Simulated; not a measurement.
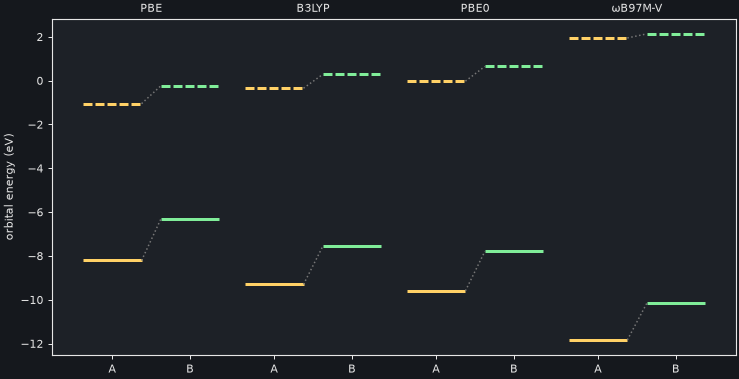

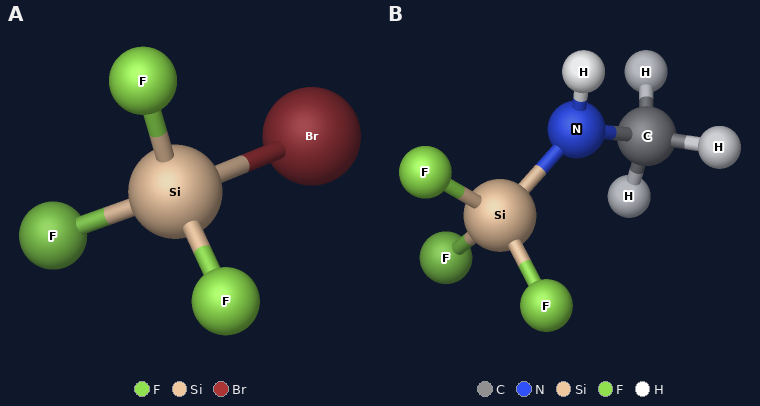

One change: A, SiBrF₃ (SMILES F[Si](F)(F)Br), becomes B, CH₄F₃NSi (SMILES CN[Si](F)(F)F). Br on Si is replaced by CH₄N (bound through N). HOMO (solid) and LUMO (dashed) computed in def2-TZVPP at PBE0-D4/def2-TZVP geometries, both minima by their frequencies, gas phase. Empty levels above zero depend strongly on the basis.

**What does the change do to HOMO and LUMO?**

PBE: the HOMO rises by 1.91 eV, the LUMO rises by 0.82 eV, and the separation goes from 7.16 to 6.07 eV. B3LYP: the HOMO rises by 1.75 eV, the LUMO rises by 0.64 eV, and the separation goes from 8.95 to 7.84 eV. PBE0: the HOMO rises by 1.80 eV, the LUMO rises by 0.67 eV, and the separation goes from 9.57 to 8.44 eV. ωB97M-V: the HOMO rises by 1.67 eV, the LUMO rises by 0.19 eV, and the separation goes from 13.78 to 12.29 eV.

**Do the functionals agree on the effect?**

They agree on the direction for both levels; the HOMO shift lies between 1.67 and 1.91 eV and the LUMO shift between 0.19 and 0.82 eV, while the separations themselves differ by up to 6.6 eV between functionals.
